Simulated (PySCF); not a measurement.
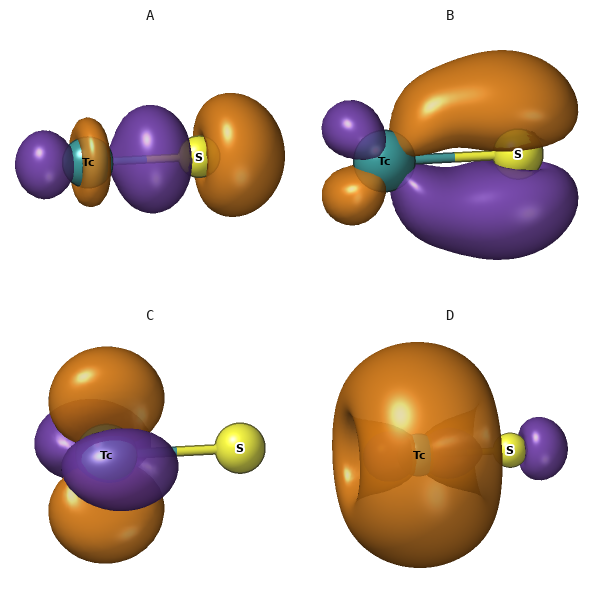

Figure 1: TcS (sextet). Four frontier β-spin orbitals, each drawn at the value that holds 80 % of its norm (orange and purple are the two phases), in no order; of a degenerate pair one member is drawn.

Core potentials replace the inner electrons of Tc.

Computed with PBE0/def2-TZVPP, non-relativistic Hamiltonian with scalar-relativistic core potentials where named, at a bond length of 2.112 Å (PySCF 2.14.0).

> Label each orbital by symmetry, say whether it is occupied, and order them by energy.

Orbital A: σ, occupied in this spin, −8.38 eV; mainly on S (75 %).
Orbital B: π, occupied in this spin, −7.24 eV; bonding, with no node between the atoms.
Orbital D: σ, empty in this spin, −2.57 eV; mainly on Tc (95 %).
Orbital C: δ, empty in this spin, −2.12 eV; almost wholly on Tc.
